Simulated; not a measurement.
**Atomic calculation, with input and output: Ac**

- system: the neutral actinium atom in the configuration [Rn] 7s2 7p1 (7p1/2: 1).
- method: Dirac Kohn-Sham, BLYP, spin-unpolarised, spherical densities, finite nucleus (the in-house radial solver)

Input:
```
Z 89
configuration [Rn] 7s2 7p1
relativity Dirac
functional b88,lyp
spin unpolarised
j_filling energy
nucleus finite rms 5.6697 fm
c 137.035999084
```

Energies in input and log are in hartree, lengths in bohr (the nuclear radius in fm).

Hardware: 1 CPU thread, shared host.

The program's output:
```
1s1/2   1   2.0000       -3923.63924221
2s1/2   1   2.0000        -723.69199938
2p1/2   1   2.0000        -697.67465003
2p3/2   1   4.0000        -578.22885148
3s1/2   1   2.0000        -180.46920019
3p1/2   1   2.0000        -168.52086730
3p3/2   1   4.0000        -141.24891170
3d3/2   1   4.0000        -121.87008362
3d5/2   1   6.0000        -116.24227027
4s1/2   1   2.0000         -44.86293982
4p1/2   1   2.0000         -39.51231260
4p3/2   1   4.0000         -32.52556840
4d3/2   1   4.0000         -23.87569933
4d5/2   1   6.0000         -22.58031512
4f5/2   1   6.0000         -11.24419002
4f7/2   1   8.0000         -10.91796444
5s1/2   1   2.0000          -9.66340571
5p1/2   1   2.0000          -7.64520128
5p3/2   1   4.0000          -6.07594927
5d3/2   1   4.0000          -3.12568384
5d5/2   1   6.0000          -2.89873118
6s1/2   1   2.0000          -1.54509054
6p1/2   1   2.0000          -0.98296496
6p3/2   1   4.0000          -0.73250026
7s1/2   1   2.0000          -0.17130136
7p1/2   1   1.0000          -0.07443999
7p3/2   1   0.0000          -0.05260838
Etot -25774.66027054286
Ekin 31004.81161071237
Encl -66008.16772476811
Eh 9680.20491703005
Exc -451.509073517175
err 1.4047116089584129e-08
it 14
```

Orbitals:

```
orbital  occupation  energy (eV)  ⟨r⟩ (bohr)  outer maximum (bohr)
     1s           2    −106767.7     0.01434               0.00862
     2s           2     −19692.7     0.05946                0.0510
  2p1/2           2     −18984.7     0.04832                0.0367
  2p3/2           4     −15734.4     0.05814                0.0453
     3s           2      −4910.8      0.1547                 0.144
  3p1/2           2      −4585.7      0.1455                 0.133
  3p3/2           4      −3843.6      0.1632                 0.150
  3d3/2           4      −3316.3      0.1410                 0.116
  3d5/2           6      −3163.1      0.1463                 0.121
     4s           2      −1220.8      0.3376                 0.321
  4p1/2           2      −1075.2      0.3365                 0.317
  4p3/2           4     −885.066      0.3724                 0.351
  4d3/2           4     −649.691      0.3710                 0.339
  4d5/2           6     −614.442      0.3820                 0.349
  4f5/2           6     −305.970      0.3761                 0.300
  4f7/2           8     −297.093      0.3817                 0.304
     5s           2     −262.955      0.7150                 0.675
  5p1/2           2     −208.037      0.7478                 0.698
  5p3/2           4     −165.335      0.8281                 0.770
  5d3/2           4      −85.054      0.9452                 0.844
  5d5/2           6      −78.878      0.9749                 0.869
     6s           2      −42.044       1.600                  1.46
  6p1/2           2      −26.748       1.801                  1.61
  6p3/2           4      −19.932       2.034                  1.80
     7s           2       −4.661       4.169                  3.64
  7p1/2           1       −2.026       5.388                  4.54
  7p3/2           0       −1.432       6.217                  5.21
```

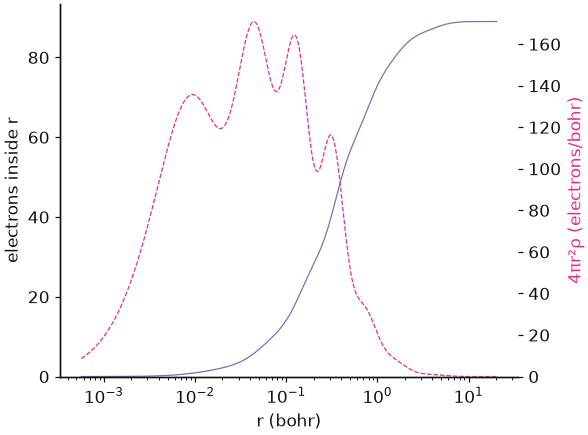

The number of electrons inside radius r (solid) and the radial density 4πr²ρ (dashed). The count levels off at 89 electrons. Half of them lie within 0.350 bohr, 90 % within 1.56 bohr and 99 % within 5.23 bohr. The radial density has minima at 0.0189, 0.0779 and 0.220 bohr, where the count stands at 2.1, 10.9 and 30.2; these part the shells that the density resolves.

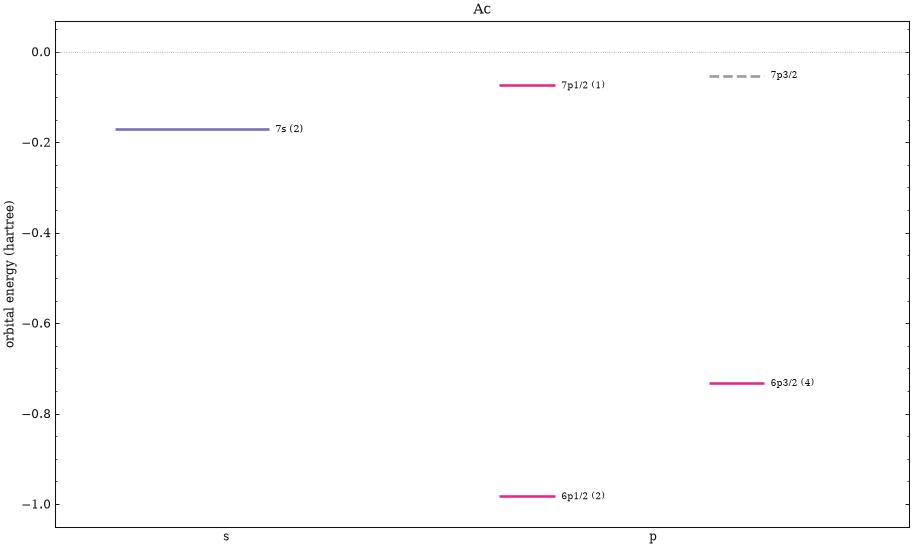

The outer levels are drawn (occupations in brackets, the lower j at the left of each column, empty levels dashed). The highest occupied level is 7p1/2 at −0.0744 hartree. From the top down the occupied levels run 7p1/2 (−0.0744 hartree), 7s (−0.171 hartree), 6p3/2 (−0.733 hartree), 6p1/2 (−0.983 hartree). The lowest empty level drawn is 7p3/2 at −0.0526 hartree. Spin-orbit splittings: 7p 0.0218 hartree, 6p 0.250 hartree.

Key numbers:

```tsv
quantity	value
outcome	converged
total energy	−25774.6603 hartree
kinetic energy	31004.8116 hartree
electron–nucleus energy	−66008.1677 hartree
Hartree energy	9680.2049 hartree
exchange–correlation energy	−451.509074 hartree
radius at density 0.001 e/bohr³	5.77 bohr
SCF iterations	14
```

Remarks:

This is an excited configuration.

Run time: the run behind this took 0.24 s (wall time) on one thread (processor not recorded).
